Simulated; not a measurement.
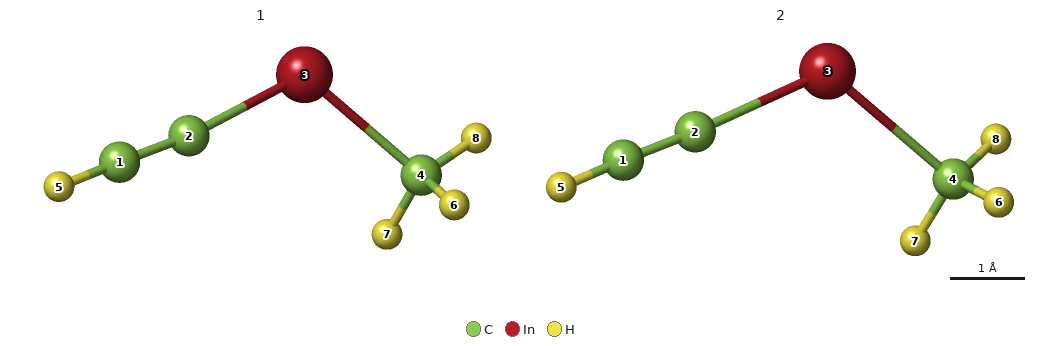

Two geometries of C3H4In (multiplicity 2), drawn at one scale. One is the start of a relaxation, the other its converged end. Style: ball-and-stick. Shown at a tilt.

All numbers below come from UKS PBE0-D4/def2-TZVP. (force threshold 0.005 eV/Å; at most 150 steps)

Which geometry has the lower energy?

Structure 1 is the relaxed one. The start comes from GFN2-xTB. After 14 accepted moves (15 points after the start) the energy has fallen by 29.0 kJ/mol. Largest force component: 1.8 eV/Å at the start, 0.0033 eV/Å at the end. The line search rejected the trial step at point 4 of the run, counted from 0. H6 moves most after the best rigid fit: 0.37 Å. Largest moves by element: H 0.37 Å, C 0.25 Å, In 0.19 Å. Near-neighbour distances that change, for instance: In3–C4 2.421 → 2.188 Å, C2–In3 2.288 → 2.132 Å, C1–H5 1.059 → 1.067 Å, C1–C2 1.208 → 1.213 Å. Among the angles between lasting bonds that change: C2–In3–C4 121.4° → 116.6°, C1–C2–In3 177.2° → 174.2°, In3–C4–H8 108.7° → 111.5°.

Run time: a run of the PBE0-D4/def2-TZVP relaxation behind this (8 atoms in its input) took 56 s of wall time on 4 threads (processor not recorded). The program was a development build.
